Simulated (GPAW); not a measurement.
# 1T-NbSSe monolayer: work function by functional and basis, part 2 of 2

Wanted: work functions and dipole of 1T-NbSSe monolayer, with the cost of each level.

GPAW 26.7.0; GPAW, PAW setups; layer in a repeated cell with vacuum, relaxation of atoms and in-plane cell (the session's first sound run).

So far, upper work function (eV): step 3 (the slab's potential, PBE, GPAW) 5.34; step 5 (OptPBE vdW: xc = "optPBE-vdW", GPAW, PAW setups, GPAW) 5.56; step 6 (self-consistent run: xc = "RPBE") 5.26; step 7 (self-consistent run: xc = "vdW-DF2", GPAW, PAW setups, GPAW) 5.68; step 8 (self-consistent run: xc = "revPBE") 5.26.

**9. Real-space grid: mode = "fd"**

Level of this step: GPAW, PAW setups; slab in vacuum (GPAW).

A real-space grid is a second complete basis, so it checks the plane-wave result.

run.py reads:

```python
import json
import numpy as np
from ase import Atoms
from gpaw import GPAW

slab = Atoms(
    ['Se', 'Nb', 'S'],
    positions=[
        [1.71539, 0.99038, 8.00000],
        [0.00000, -0.00000, 9.71232],
        [0.00000, 1.98077, 11.20305]],
    cell=[[3.43078, 0.0, 0.0], [-1.71539, 2.97115, 0.0], [0.0, 0.0, 19.203]],
    pbc=[True, True, False])

slab.calc = GPAW(mode='fd', h=0.18, xc='PBE', kpts={'size': (9, 9, 1), 'gamma': True},
                 occupations={'name': 'fermi-dirac', 'width': 0.05}, nbands='160%',
                 convergence={'density': 1e-05}, maxiter=200,
                 poissonsolver={'dipolelayer': 'xy'},
                 symmetry={'tolerance': 1e-3}, txt='slab.txt')
result = {}
energy = slab.get_potential_energy()
fermi = slab.calc.get_fermi_level()
v = slab.calc.get_electrostatic_potential().mean((0, 1)) - fermi
n = slab.calc.get_pseudo_density().mean((0, 1))
L = slab.cell[2, 2]
z = np.arange(len(v)) * L / len(v)
low, high = slab.positions[:, 2].min(), slab.positions[:, 2].max()
below, above = np.interp([low - 5.8, high + 5.8], z, v)
slopes = [np.interp(x, z, np.gradient(v, z)) for x in (low - 5.8, high + 5.8)]
eps = np.array([[slab.calc.get_eigenvalues(k, s) for k in range(len(slab.calc.get_ibz_k_points()))]
                for s in range(slab.calc.get_number_of_spins())]) - fermi
top, bottom = eps[eps < 0].max(), eps[eps > 0].min()
dipole = slab.get_dipole_moment()[2]
print(f'energy {energy:.4f} eV, Fermi level {fermi:.4f} eV, dipole {dipole:.5f} e A')
print(f'potential 5.8 A off the faces, from the Fermi level: lower {below:.4f} eV, upper {above:.4f} eV')
print(f'slope of the potential there: lower {slopes[0]:.5f}, upper {slopes[1]:.5f} eV/A')
print(f'nearest levels on the mesh: {top:.4f} and {bottom:.4f} eV')
print('magnetic moment', round(slab.get_magnetic_moment(), 3))
result.update(energy=energy, fermi=fermi, dipole=dipole, below=below, above=above, slopes=slopes, edges=[top, bottom],
              z=z.tolist(), v=v.tolist(), n=n.tolist(), positions=slab.positions.tolist(),
              forces=slab.get_forces(apply_constraint=False).tolist(), moments=slab.get_magnetic_moments().tolist())
json.dump(result, open('result.json', 'w'))
```

Command:

```
$ OMP_NUM_THREADS=1 OPENBLAS_NUM_THREADS=1 python run.py
```

The log of the run:

```text
energy -20.6530 eV, Fermi level -5.1462 eV, dipole -0.02222 e A
potential 5.8 A off the faces, from the Fermi level: lower 4.9490 eV, upper 5.3433 eV
slope of the potential there: lower -0.00001, upper 0.00000 eV/A
nearest levels on the mesh: -0.0295 and 0.0154 eV
magnetic moment 0.0
```

Run time: 55 s. Hardware: 1 thread of Arm Neoverse V1, shared host; peak memory 0.35 GiB.

This step gave:

```yaml
dipole_along_the_normal: -0.02222 e·Å
levels_nearest_the_fermi_level_on_the_mesh: -0.02945, 0.01538 eV from the Fermi level
upper_work_function: 5.343 eV
lower_work_function: 4.949 eV
```

Electrostatic potential energy of an electron (without an applied field's), less the Fermi level, planar mean against z:

```csv
z (Å),"electrostatic potential energy of an electron (without an applied field's), less the Fermi level, planar mean (eV)"
0,5.15
1,4.95
2,4.95
3,4.95
4,4.95
5,4.94
6,4.83
7,2.47
8,-18.7
9,-6.15
10,-15.6
11,-13.3
12,1.86
13,5.20
14,5.34
15,5.34
16,5.34
17,5.34
18,5.34
19,5.34
```

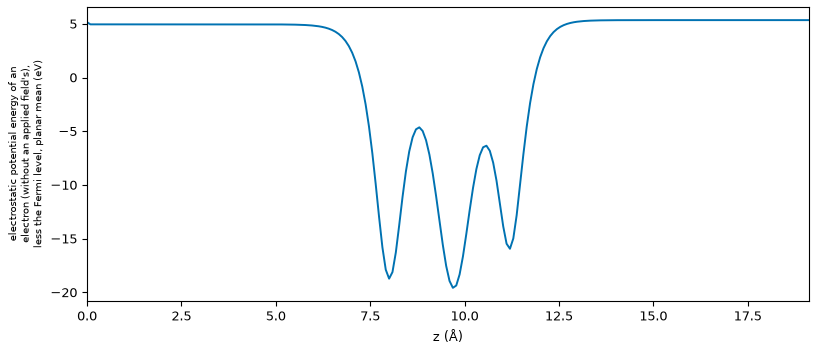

Electrostatic potential energy of an electron (without an applied field's), less the Fermi level, planar mean, plotted against z.

The upper face's work function is 5.343 eV, against 5.344 eV in the first plane-wave PBE run at this geometry.

**10. Atomic orbitals: mode = "lcao"**

Atom-centred orbitals end a few angstrom from the surface, which tests how much the density's tail matters.

Changes to run.py since step 9:

```diff
@@ -14,4 +14,4 @@
 
-slab.calc = GPAW(mode='fd', h=0.18, xc='PBE', kpts={'size': (9, 9, 1), 'gamma': True},
-                 occupations={'name': 'fermi-dirac', 'width': 0.05}, nbands='160%',
+slab.calc = GPAW(mode='lcao', basis='dzp', h=0.18, xc='PBE', kpts={'size': (9, 9, 1), 'gamma': True},
+                 occupations={'name': 'fermi-dirac', 'width': 0.05}, nbands='120%',
                  convergence={'density': 1e-05}, maxiter=200,
```

The log of the run:

```text
energy -19.7985 eV, Fermi level -5.1586 eV, dipole -0.02507 e A
potential 5.8 A off the faces, from the Fermi level: lower 4.9361 eV, upper 5.3810 eV
slope of the potential there: lower 0.00000, upper 0.00000 eV/A
nearest levels on the mesh: -0.1160 and 0.0007 eV
magnetic moment 0.0
```

The job ended after 65 s (1 thread; peak memory 0.26 GiB).

This step gave:

```yaml
dipole_along_the_normal: -0.02507 e·Å
levels_nearest_the_fermi_level_on_the_mesh: -0.1160, 7.36e-4 eV from the Fermi level
upper_work_function: 5.381 eV
lower_work_function: 4.936 eV
```

Electrostatic potential energy of an electron (without an applied field's), less the Fermi level, planar mean against z:

```csv
z (Å),"electrostatic potential energy of an electron (without an applied field's), less the Fermi level, planar mean (eV)"
0,5.16
1,4.94
2,4.94
3,4.94
4,4.94
5,4.93
6,4.85
7,2.53
8,-18.8
9,-6.30
10,-15.8
11,-13.3
12,1.92
13,5.27
14,5.38
15,5.38
16,5.38
17,5.38
18,5.38
19,5.38
```

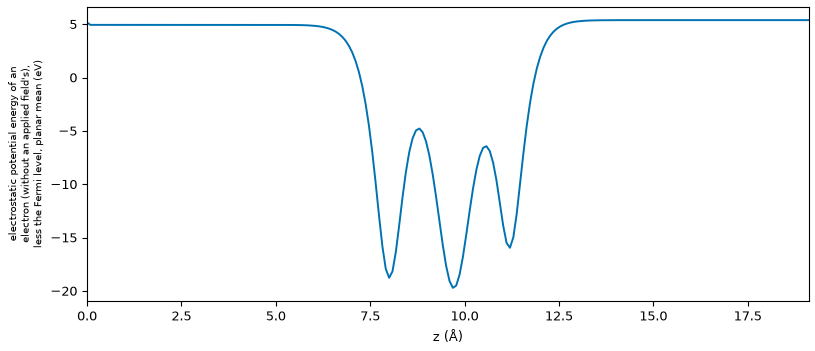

Electrostatic potential energy of an electron (without an applied field's), less the Fermi level, planar mean, plotted against z.

The upper face's work function is 5.381 eV, against 5.344 eV in the first plane-wave PBE run at this geometry.

**11. The ladder**

Times are for 1 thread of Arm Neoverse V1, shared host. The runs compared:

```csv
no.,run,upper work function (eV),lower work function (eV),time,memory (GiB)
1,pw,5.344,4.949,16 s,0.18
2,LDA,5.572,5.220,16 s,0.18
3,optPBE vdW,5.559,5.166,25 s,0.3
4,RPBE,5.260,4.850,16 s,0.18
5,vdW DF2,5.681,5.282,25 s,0.3
6,revPBE,5.256,4.850,16 s,0.18
7,fd,5.343,4.949,55 s,0.35
8,lcao,5.381,4.936,65 s,0.26
```

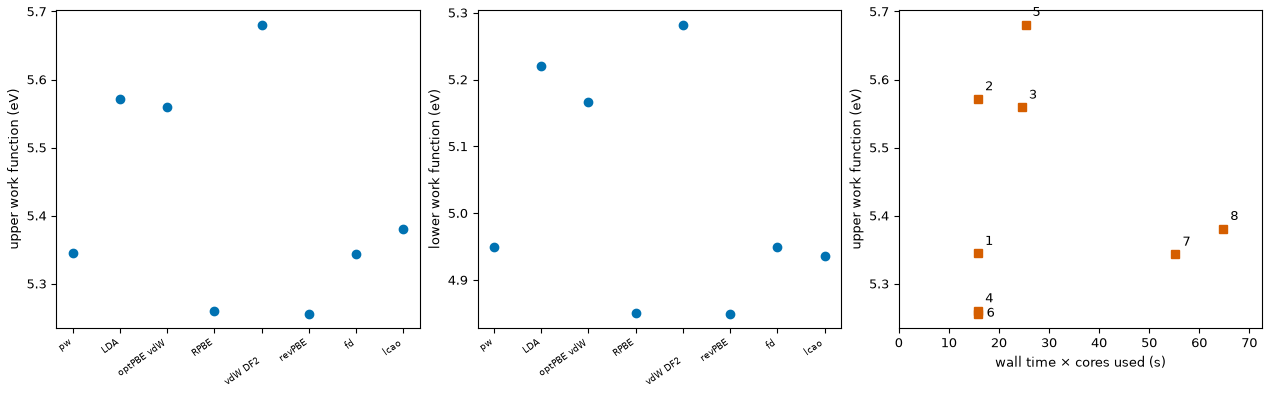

The series as plots; the last panel sets the first result against cost, with the runs numbered as in the table.

**12. Side by side**

Results and costs are gathered.

This step: comparison of work functions, dipole and cost (GPAW 26.7.0).

Ladder, by row:

```csv
step,code,"work function, upper (eV)","work function, lower (eV)",dipole (e Å),wall time (s),peak memory (GiB),threads
pw,GPAW,5.344,4.949,-0.02218,15.85,0.18,1
LDA,GPAW,5.572,5.22,-0.01972,15.85,0.18,1
optPBE-vdW,GPAW,5.559,5.166,-0.02209,24.6,0.3,1
RPBE,GPAW,5.26,4.85,-0.02303,15.88,0.18,1
vdW-DF2,GPAW,5.681,5.282,-0.02237,25.32,0.3,1
revPBE,GPAW,5.256,4.85,-0.02281,15.88,0.18,1
fd,GPAW,5.343,4.949,-0.02222,55.27,0.35,1
lcao,GPAW,5.381,4.936,-0.02507,64.82,0.26,1
```

**13. A changed run**

One more run, with changed settings.

This step: GPAW, PAW setups; slab in vacuum (GPAW 26.7.0).

Changes to run.py since step 10:

```diff
@@ -3,3 +3,3 @@
 from ase import Atoms
-from gpaw import GPAW
+from gpaw import GPAW, PW
 
@@ -14,5 +14,5 @@
 
-slab.calc = GPAW(mode='lcao', basis='dzp', h=0.18, xc='PBE', kpts={'size': (9, 9, 1), 'gamma': True},
-                 occupations={'name': 'fermi-dirac', 'width': 0.05}, nbands='120%',
-                 convergence={'density': 1e-05}, maxiter=200,
+slab.calc = GPAW(mode=PW(400), xc='PBE', kpts={'size': (9, 9, 1), 'gamma': True},
+                 occupations={'name': 'fermi-dirac', 'width': 0.05}, nbands='160%',
+                 convergence={'density': 1e-05}, maxiter=3,
                  poissonsolver={'dipolelayer': 'xy'},
```

The log of the run:

```text
gpaw.KohnShamConvergenceError
```

Wall time 5.3 s (1 thread); peak memory 0.18 GiB.

The run stopped without converging, so none of its numbers is a property of the system.

The fault put into the input: too few SCF iterations (maxiter = 3).

**14. Outcome**

```yaml
work_function_upper_and_lower_face: 5.344 and 4.949 eV
dipole_along_the_normal: -0.0222 e Å
```

What this shows: With plane waves and PBE the work function is 5.34 eV on the upper face and 4.95 eV on the lower. The two faces differ by 0.40 eV, the step that the slab's dipole makes (e p/(ε0 A) gives 0.39 eV), so the dipole layer is needed. Over the sound runs of the table the upper face's work function spans 5.256 (revPBE) to 5.681 eV (vdW-DF2). The relaxation of atoms and cell ran in a fully periodic cell without the dipole layer, so the atoms of this polar layer felt a small spurious field. The cell holds an odd number of electrons, so without spin polarisation it must come out metallic and without a moment, whatever its true state. The layer's cell and atoms come from the relaxation; spin-orbit coupling and temperature are left out.

[Logs are printed without paths, hosts, clocks, repeated set-up lines and the standing remarks that a program may print on its own settings, such as how far it seeks lower states.]

[Hosts, paths, dates, database ids (printed as entryN), source tags and the programs' standing remarks are cut or masked in the printed files.]
